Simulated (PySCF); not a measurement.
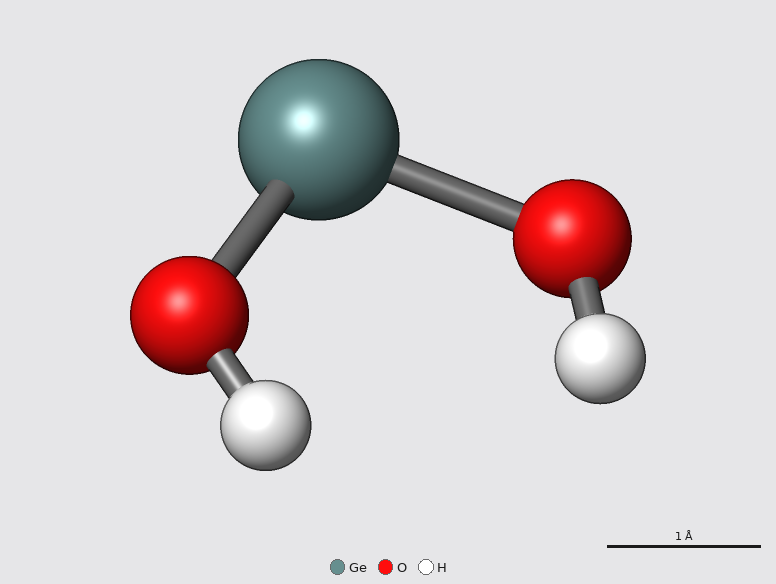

Computed geometry: PBE0/def2-SVP optimisation.

Give the formula.

GeH2O2, 5 atoms: 1 germanium, 2 hydrogen and 2 oxygen.

How many sets of symmetry-equivalent atoms are there?

3: 1 Ge, 2 O, 2 H.

Count the bonded pairs by element.

2 Ge–O, 2 O–H. Sticks follow a distance rule.

Give the symmetry (Schoenflies symbol).

C2v.

The calculation behind this (5 atoms in its input) took 13 s (wall time) on 4 threads (processor not recorded).
